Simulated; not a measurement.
```sh
dft run in.yaml --threads 4 --pin off --events-out ev --progress --plain --max-ram 9574MiB
```

```yaml
crystal:
  periodic: [false, false, false]
  atoms:
    - {symbol: Si, position_ang: [-0.036359, 0.067330, -1.405212]}
    - {symbol: F, position_ang: [0.733404, 1.208030, -0.579938]}
    - {symbol: H, position_ang: [0.267139, 0.285868, -2.840681]}
    - {symbol: H, position_ang: [-1.489536, 0.199733, -1.158365]}
    - {symbol: H, position_ang: [0.465260, -1.255319, -0.968978]}
    - {symbol: Se, position_ang: [-0.642728, -0.330248, 3.383258]}
    - {symbol: H, position_ang: [0.188183, 0.801403, 2.958200]}
    - {symbol: H, position_ang: [0.539612, -1.188149, 3.516443]}
basis:
  gaussian: {orbitals: "def2-TZVPPD.json"}
hamiltonian: {xc: {name: wB97M-V}}
```

Geometry: a pair of rigid molecules at a changed separation.

Describe the molecule in this file.

It has 8 atoms: 1 fluorine, 5 hydrogen, 1 selenium and 1 silicon (FH5SeSi). SMILES: `F[SiH3].[SeH2]`. Judged by distances it falls into 2 fragments: FH3Si, H2Se. It has no ring. Among its groups: Si–H bond. Coordination: 1 Si tetrahedral; 1 Se bent.

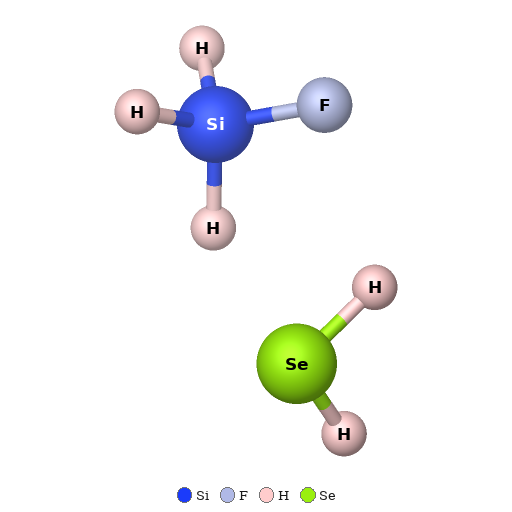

Time and hardware: the wB97M-V/def2-TZVPPD run behind this (8 atoms in its input) took 4.6 s of wall time on 4 threads of Intel Xeon Platinum 8488C. The host was shared with other jobs. The program was a development build.
